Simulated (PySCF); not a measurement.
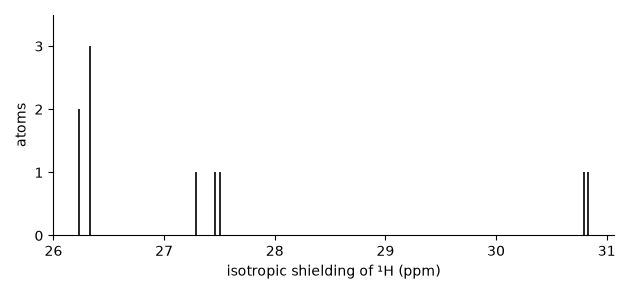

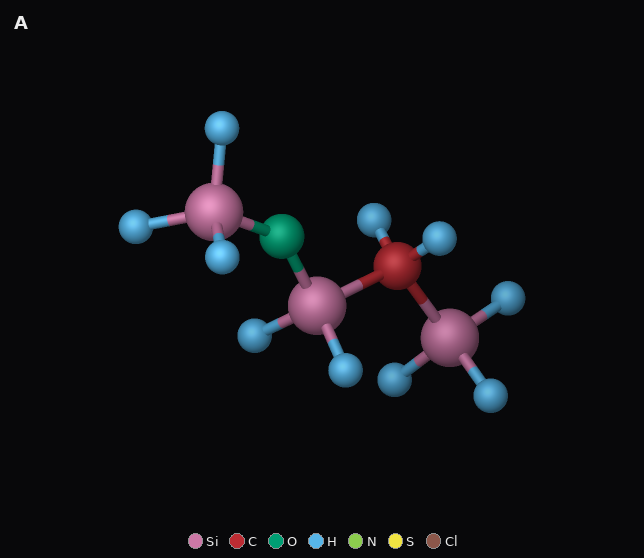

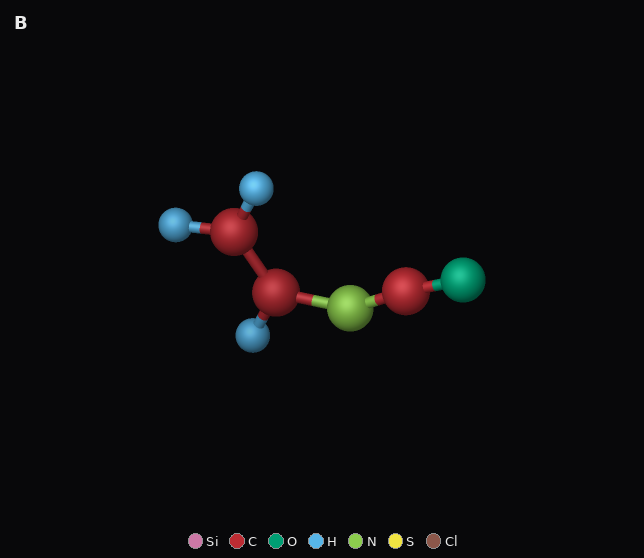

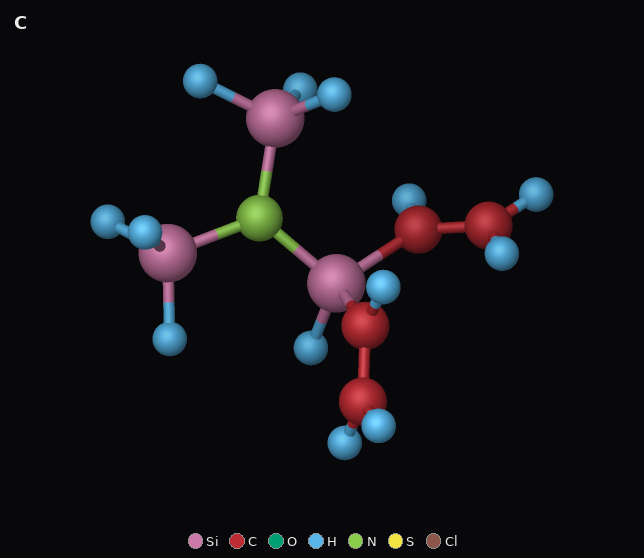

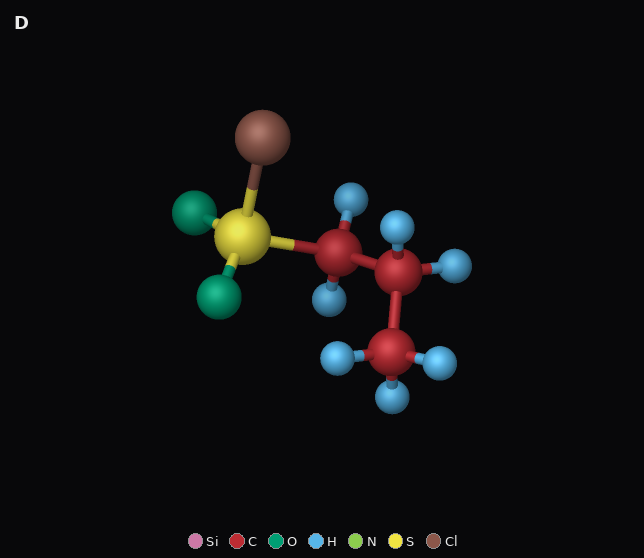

The sticks are computed shieldings of one of the molecules, for one fixed geometry (PBE0-D3(BJ)/def2-SVP) with near-equal lines merged to their mean. Low shielding means a high chemical shift. Method: GIAO PBE0/pcSseg-1 NMR shielding, non-relativistic, IEF-PCM dichloromethane (PySCF 2.14.0).

### Match the spectrum to a structure.

A, `[SiH3]C[SiH2]O[SiH3]`. Its 10 H atoms give lines at 26.23 (2 atoms), 26.33 (3 atoms), 27.29, 27.46, 27.51, 30.79, 30.83 ppm.

Run times: 4 timed runs behind this (PBE0/pcSseg-1 NMR shielding; inputs of 8 to 21 atoms) took 4.3 to 38 s of wall time each, on one thread of Arm Neoverse V1 or Arm Neoverse V2. The hosts were shared with other jobs, which can slow a run.
